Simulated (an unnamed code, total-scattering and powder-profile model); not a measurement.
# The PDF of BiP

Space group I4_1md (no. 109), a = 3.7470 Å, c = 14.5166 Å.

| site | atom | x | y | z |
| --- | --- | --- | --- | --- |
| 4a | Bi | 1/2 | 0 | 0.7522 |
| 4a | P | 0 | 1/2 | 0.8341 |

A made-up structure: cell and coordinates come from a PBE relaxation of a made-up starting structure.

Simulated PDF in the usual small-box form: Gaussian pair peaks weighted by bi bj/⟨b⟩² (atomic numbers for X-rays), the baseline −4πρ₀r, resolution damping and a Fourier cut at Qmax. Settings: X-ray weights (bi = Z), Uiso Bi 0.003, P 0.0049 Å², Qmax 22 Å⁻¹, Qdamp 0.06 Å⁻¹, Qbroad 0.017 Å⁻¹, δ₂ 2.5 Å², r up to 12.0 Å.

Q: Where are the maxima of G(r), and which pairs make the first ones?

| maximum (Å) | G (Å⁻²) | heaviest pairs near it |
| --- | --- | --- |
| 2.91 | 2.1 | Bi–P 2.904 Å, 4 per Bi on average |
| 3.74 | 6.1 | Bi–Bi 3.747 Å, 4 per Bi on average |
| 4.09 | 5.3 | Bi–Bi 4.084 Å, 4 per Bi on average |

Weights bi bj/⟨b⟩² an atom pair: Bi–Bi 2.87, Bi–P 0.52, P–P 0.09.

Further pairs under 3.3 Å, not among the heaviest above: Bi–P 3.077 Å, 2 per Bi.

Maxima of clear prominence from the shortest distance on, r in Å (G in Å⁻²): 2.91 (2.1), 3.74 (6.1), 4.09 (5.3), 4.43 (-1.7), 4.88 (-0.5), 5.55 (6.9), 6.07 (0.4), 6.71 (1.0), 7.09 (-1.0), 7.68 (9.0), 8.09 (-0.5), 8.44 (5.4), 9.01 (-2.7), 9.36 (6.5), 10.04 (3.6), 10.71 (5.1), 11.07 (-0.7), 11.95 (8.4).

r (Å), G (Å⁻²) and a bar from the least value:
```
     0.90      -0.50 ########
     1.10      -0.43 ########
     1.20      -0.67 ########
     1.40      -0.58 ########
     1.50      -0.85 ########
     1.70      -0.72 ########
     1.80      -1.02 #######
     2.00      -0.88 #######
     2.20      -0.97 #######
     2.30      -1.04 #######
     2.50      -1.00 #######
     2.60      -1.27 #######
     2.80       0.52 ###########
     3.00       1.39 #############
     3.10       0.31 ##########
     3.30      -1.73 #####
     3.40      -1.23 #######
     3.60      -0.42 #########
     3.70       5.20 ######################
     3.90      -0.49 ########
     4.10       5.25 ######################
     4.20       0.74 ###########
     4.40      -1.74 #####
     4.50      -2.17 ####
     4.70      -1.49 ######
     4.80      -0.91 #######
     5.00      -1.79 #####
     5.20       1.43 #############
     5.30       2.57 ###############
     5.50       6.04 ########################
     5.60       5.55 ######################
     5.80      -3.43 ##
     6.00       0.15 ##########
     6.10       0.30 ##########
     6.30      -2.20 ####
     6.40      -1.69 ######
     6.60      -1.10 #######
     6.70       0.97 ############
     6.90      -3.80 #
     7.10      -0.98 #######
     7.20      -1.93 #####
     7.40      -0.92 #######
     7.50       0.60 ###########
     7.70       8.81 ##############################
     7.90      -2.10 #####
     8.00      -1.59 ######
     8.20      -1.31 ######
     8.30       0.94 ############
     8.50       4.25 ###################
     8.60       0.24 ##########
     8.80      -4.09 
     9.00      -2.69 ###
     9.10      -3.31 ##
     9.30       4.79 #####################
     9.40       5.71 #######################
     9.60      -1.23 #######
     9.70      -0.78 ########
     9.90      -1.61 ######
    10.10       2.19 ###############
    10.20      -2.40 ####
    10.40      -1.16 #######
    10.50      -1.22 #######
    10.70       5.06 #####################
    10.90      -1.50 ######
    11.00      -1.19 #######
    11.20      -1.05 #######
    11.30      -1.41 ######
    11.50      -4.04 
    11.60      -0.58 ########
    11.80       1.96 ##############
```

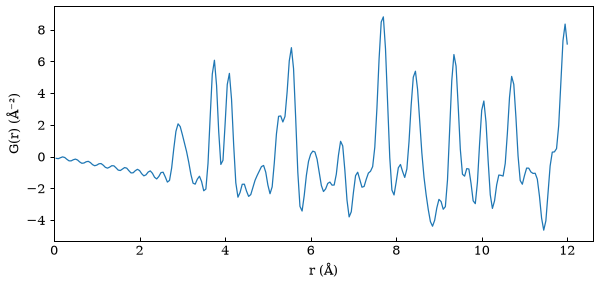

Cost of the run (unnamed code, cell relaxation, PBE, BiP, 4 atoms, k-mesh 10×10×10, cutoff 420 eV): 29 s of wall time on 4 threads of Intel Xeon Platinum 8488C (Sapphire Rapids), shared host.

[Logs are printed without paths, hosts, clocks, repeated set-up lines and the standing remarks that a program may print on its own settings, such as how far it seeks lower states.]

[A formula made up here can match a known compound.]
